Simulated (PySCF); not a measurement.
# S2F2 (Difluorodisulfane): MP2/STO-6G

What is the vertical ionisation energy of S2F2 (Difluorodisulfane) at MP2/STO-6G? 

Program for the calculation: PySCF 2.14.0.

17 further runs of the same task are left out: 5 that didn't finish, 12 set aside as unsound or not needed.

## 1. Starting point

S2F2 has 4 atoms, charge 0, and is taken as a singlet. SMILES: `FSSF`. Geometry: relaxed at GFN2-xTB.

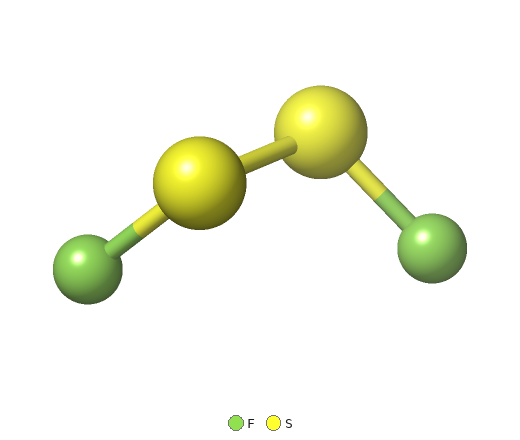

The structure, seen from a chosen angle (fluorine green, sulfur yellow).

## 2. The energy at MP2/STO-6G

The input, run.py:

```python
from pyscf import gto, mp

molecule = gto.M(
    atom=[
    ('F', (-1.807340, -0.221690, -0.627860)),
    ('S', (-0.459150, 0.805490, -0.623660)),
    ('S', (1.055580, -0.303530, -0.217800)),
    ('F', (1.210900, -0.280260, 1.469320)),
],
    verbose=3,
    basis='sto-6g',
    max_memory=1860,
)

mf = molecule.RHF()
mf.conv_tol = 1e-10
mf.kernel()
if not mf.converged:
    mf = mf.newton().run(mf.mo_coeff, mf.mo_occ)

pt = mp.MP2(mf, frozen=12).run()
e_tot = pt.e_tot
print('E = %.10f Eh' % e_tot)
```

Command:

```console
OMP_NUM_THREADS=1 python run.py
```

Standard output:

```text
converged SCF energy = -990.172915505124
E(RMP2) = -990.256889763471  E_corr = -0.0839742583470757
E(SCS-RMP2) = -990.268352536539  E_corr = -0.0954370314150098
E = -990.2568897635 Eh
```

Run time: 0.85 s. Hardware: 1 thread of Intel Xeon 6975P-C (Granite Rapids), shared host; peak memory 0.12 GiB.

## 3. The doublet cation, same level

The input, run.py:

```python
from pyscf import gto, scf, mp

mol = gto.Mole()
mol.atom = '''
F       -1.807340      -0.221690      -0.627860
S       -0.459150       0.805490      -0.623660
S        1.055580      -0.303530      -0.217800
F        1.210900      -0.280260       1.469320
'''
mol.verbose = 3
mol.basis = 'sto-6g'
mol.charge = 1
mol.spin = 1
mol.max_memory = 1860
mol.build()

hf = scf.UHF(mol)
hf.conv_tol = 1e-10
hf.kernel()
if not hf.converged:
    hf = hf.newton().run(hf.mo_coeff, hf.mo_occ)

pt = mp.MP2(hf, frozen=12).run()
e_tot = pt.e_tot
print('E = %.10f Eh' % e_tot)
```

Command:

```console
OMP_NUM_THREADS=1 python run.py
```

Standard output:

```text
converged SCF energy = -989.894082435811  <S^2> = 0.87705761  2S+1 = 2.1232594
E(UMP2) = -990.000034500452  E_corr = -0.105952064641192
E(SCS-UMP2) = -990.006940363567  E_corr = -0.112857927755492
E = -990.0000345005 Eh
```

Run time: 0.93 s. Hardware: 1 thread of Intel Xeon 6975P-C (Granite Rapids), shared host; peak memory 0.12 GiB.

## 4. Summary of results

At MP2/STO-6G, 12 core orbitals frozen:

```
                                                                  quantity          value
                                                singlet S2F2: total energy  -990.25689 Eh
                        singlet S2F2: dipole moment (Hartree–Fock density)         0.68 D
                         singlet S2F2: HOMO energy (Hartree–Fock orbitals)       -8.05 eV
                         singlet S2F2: LUMO energy (Hartree–Fock orbitals)        8.73 eV
                       singlet S2F2: HOMO–LUMO gap (Hartree–Fock orbitals)       16.79 eV
                singlet S2F2: correlation energy (12 core orbitals frozen)      -84.0 mEh
                                              doublet cation: total energy  -990.00003 Eh
doublet cation: HOMO energy (Hartree–Fock orbitals) (highest over α and β)      -15.42 eV
 doublet cation: LUMO energy (Hartree–Fock orbitals) (lowest over α and β)       -7.03 eV
              doublet cation: correlation energy (12 core orbitals frozen)     -106.0 mEh
                         doublet cation: ⟨S²⟩ of the reference determinant          0.877
                        vertical ionisation energy (to the doublet cation)       6.989 eV
```

What this shows: Removing an electron at fixed nuclei costs 6.99 eV (674 kJ/mol). In a minimal basis such a difference can be off by several eV, whatever the method. ⟨S²⟩ (doublet cation) is 0.88 where a pure doublet has 0.75: the reference is spin-contaminated. Mulliken charges (doublet cation) of the mean-field density run from -0.03 on F4 to +0.53 on S3; they depend strongly on the basis.
